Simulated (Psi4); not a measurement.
**AgI (SMILES [Ag][I]) at HSE06/def2-TZVPPD (core potential)**

Aim: the vertical singlet–triplet gap of AgI at HSE06/def2-TZVPPD (core potential), from 2 runs. 

The results are computed with Psi4 1.11.

1 further run of the same task is left out (set aside as unsound or not needed).

### 1 The system as given

AgI: 2 atoms, total charge 0, spin state singlet. SMILES: `[Ag][I]`. Geometry: the measured bond length.

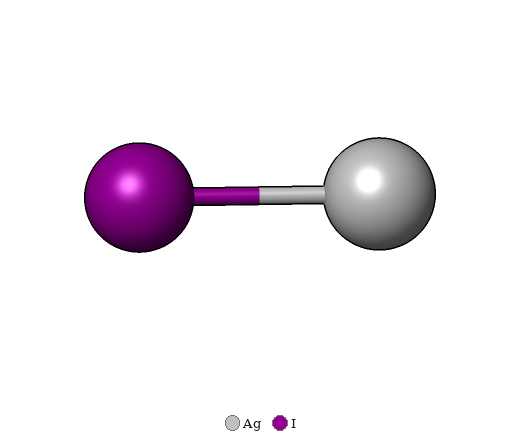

Viewed from a chosen angle; silver light grey, iodine purple.

### 2 Energy and forces at HSE06/def2-TZVPPD (core potential)

Input file input.dat:

```
memory 1600 mb

molecule {
  0 1
  Ag     0.00000000     0.00000000     0.00000000
  I      0.00000000     0.00000000     4.80863678
  units bohr
  symmetry c1
  no_reorient
  no_com
}

set {
  basis                def2-TZVPPD
  reference            rks
  puream               true
  e_convergence        1e-09
  d_convergence        1e-08
  scf_type             pk
  dft_radial_points    99
  dft_spherical_points 590
}

e, wfn = gradient('hse06', return_wfn=True)
oeprop(wfn, 'MAYER_INDICES', 'MULLIKEN_CHARGES', 'LOWDIN_CHARGES', title='HSE06')
print_variables()
```

Run with:

```
$ psi4 -i input.dat -o output.dat -n 1
```

output.dat:

```text
[...]
    !!!  WARNING: ECP capability is in beta. Please check occupations closely.  !!!
[...]
  Running in c1 symmetry.
[...]
  Nuclear repulsion =   98.780594528497545
[...]
  Multiplicity = 1
[...]
  Nalpha       = 22
  Nbeta        = 22
[...]
    Number of basis functions: 115
[...]
   @RKS iter   1:  -443.91870593343896   -1.43877e+00   1.12235e-02 DIIS/ADIIS
[...]
   @RKS iter  16:  -444.75157385680404   -2.27033e-10   2.21533e-09 DIIS
[...]
    Orbital Energies [Eh]
    ---------------------
    Doubly Occupied:
       1A     -6.853993     2A     -4.865945     3A     -4.858429
       4A     -4.858429     5A     -3.793785     6A     -2.382871
       7A     -2.377800     8A     -2.377800     9A     -1.892708
      10A     -1.890054    11A     -1.890054    12A     -1.883513
      13A     -1.883512    14A     -0.657174    15A     -0.385733
      16A     -0.374679    17A     -0.374679    18A     -0.363500
      19A     -0.363499    20A     -0.271153    21A     -0.236833
      22A     -0.236833
[...]
  @RKS Final Energy:  -444.75157385680404
   => Energetics <=
    Nuclear Repulsion Energy =             98.7805945284975451
    One-Electron Energy =                -976.8191316198984850
    Two-Electron Energy =                 461.7554862587411435
    DFT Exchange-Correlation Energy =     -28.4685230241442611
    Empirical Dispersion Energy =           0.0000000000000000
    VV10 Nonlocal Energy =                  0.0000000000000000
    Total Energy =                       -444.7515738568040433
[...]
 Multipole Moments:
 ------------------------------------------------------------------------------------
     Multipole            Electronic (a.u.)      Nuclear  (a.u.)        Total (a.u.)
 ------------------------------------------------------------------------------------
 L = 1.  Multiply by 2.5417464519 to convert [e a0] to [Debye]
 Dipole X            :          0.0000000            0.0000000            0.0000000
 Dipole Y            :          0.0000000            0.0000000            0.0000000
 Dipole Z            :       -122.1353396          120.2159195           -1.9194201
 Magnitude           :                                                    1.9194201
[...]
  -Total Gradient:
     Atom            X                  Y                   Z
    ------   -----------------  -----------------  -----------------
       1        0.000000001296     0.000000004228     0.003686521812
       2       -0.000000025833     0.000000011312    -0.003730685956
[...]
  Mulliken Charges: (a.u.)
   Center  Symbol    Alpha    Beta     Spin     Total
       1    AG     9.41522  9.41522  0.00000  0.16956
       2     I    12.58478 12.58478  0.00000 -0.16956
   Total alpha = 22.00000, Total beta = 22.00000, Total charge = -0.00000
  Lowdin Charges: (a.u.)
   Center  Symbol    Alpha    Beta     Spin     Total
       1    AG     9.38421  9.38421  0.00000  0.23158
       2     I    12.61579 12.61579  0.00000 -0.23158
  Total alpha = 22.00000, Total beta = 22.00000, Total charge = -0.00000
[...]
```

Wall time 46 s (1 thread of Intel Xeon 6975P-C (Granite Rapids), shared host); peak memory 0.84 GiB.

### 3 The triplet, same level

Input file agi.in:

```
memory 1.6 GB

molecule mol {
  0 3
  Ag     0.00000000     0.00000000     0.00000000
  I      0.00000000     0.00000000     4.80863678
  units au
  symmetry c1
  no_reorient
  no_com
}

set {
  reference            uks
  puream               true
  e_convergence        1e-09
  d_convergence        1e-08
  scf_type             pk
  dft_radial_points    99
  dft_spherical_points 590
  maxiter              100
}

e_tot, wfn = gradient('hse06/def2-TZVPPD', return_wfn=True)
```

Run with:

```
$ psi4 -n 1 agi.in agi.out
```

agi.out:

```text
[...]
    !!!  WARNING: ECP capability is in beta. Please check occupations closely.  !!!
[...]
  Running in c1 symmetry.
[...]
  Nuclear repulsion =   98.780594528497545
[...]
  Multiplicity = 3
[...]
  Nalpha       = 23
  Nbeta        = 21
[...]
    Number of basis functions: 115
[...]
   @UKS iter   1:  -443.37113146768593   -8.91200e-01   1.36539e-02 DIIS/ADIIS
[...]
   @UKS iter  18:  -444.65250224882220    5.73095e-10   6.59567e-09 DIIS
[...]
   @S^2 Observed:                2.005163880E+00
[...]
    Orbital Energies [Eh]
    ---------------------
    Alpha Occupied:
       1A     -6.941326     2A     -4.958854     3A     -4.944535
       4A     -4.941167     5A     -3.783676     6A     -2.372998
       7A     -2.370013     8A     -2.359767     9A     -1.984461
      10A     -1.981084    11A     -1.978244    12A     -1.966732
      13A     -1.966596    14A     -0.748310    15A     -0.399005
      16A     -0.382473    17A     -0.365296    18A     -0.347312
      19A     -0.347242    20A     -0.330522    21A     -0.304288
      22A     -0.300003    23A     -0.150964
    Alpha Virtual:
      24A     -0.027350    25A     -0.021959    26A     -0.010507
[...]
  @UKS Final Energy:  -444.65250224882220
   => Energetics <=
    Nuclear Repulsion Energy =             98.7805945284975451
    One-Electron Energy =                -975.0571859584989625
    Two-Electron Energy =                 460.0385843342814951
    DFT Exchange-Correlation Energy =     -28.4144951531022976
    Empirical Dispersion Energy =           0.0000000000000000
    VV10 Nonlocal Energy =                  0.0000000000000000
    Total Energy =                       -444.6525022488222021
[...]
 Multipole Moments:
 ------------------------------------------------------------------------------------
     Multipole            Electronic (a.u.)      Nuclear  (a.u.)        Total (a.u.)
 ------------------------------------------------------------------------------------
 L = 1.  Multiply by 2.5417464519 to convert [e a0] to [Debye]
 Dipole X            :          0.0000007            0.0000000            0.0000007
 Dipole Y            :          0.0000001            0.0000000            0.0000001
 Dipole Z            :       -119.3315889          120.2159195            0.8843306
 Magnitude           :                                                    0.8843306
[...]
  -Total Gradient:
     Atom            X                  Y                   Z
    ------   -----------------  -----------------  -----------------
       1       -0.000000004667    -0.000000006522     0.025947147646
       2       -0.000000544949    -0.000000277958    -0.025978202821
[...]
```

Run time: 60 s. Hardware: 1 thread of Intel Xeon 6975P-C (Granite Rapids), shared host; peak memory 0.84 GiB.

### 4 What came out

At HSE06/def2-TZVPPD (core potential):

| quantity | value |
| --- | --- |
| singlet: total energy | -444.75157 Eh |
| singlet: dipole moment | 4.88 D |
| singlet: HOMO energy | -6.44 eV |
| singlet: LUMO energy | -3.46 eV |
| singlet: HOMO–LUMO gap | 2.99 eV |
| singlet: largest force on an atom | 0.192 eV/Å |
| triplet: total energy | -444.65250 Eh |
| triplet: dipole moment | 2.25 D |
| triplet: HOMO energy (highest over α and β) | -4.11 eV |
| triplet: ⟨S²⟩ | 2.005 |
| triplet: largest force on an atom | 1.336 eV/Å |
| vertical energy of the triplet above the singlet | 2.696 eV |

At this shape the triplet lies 2.70 eV (62 kcal/mol) above the singlet.
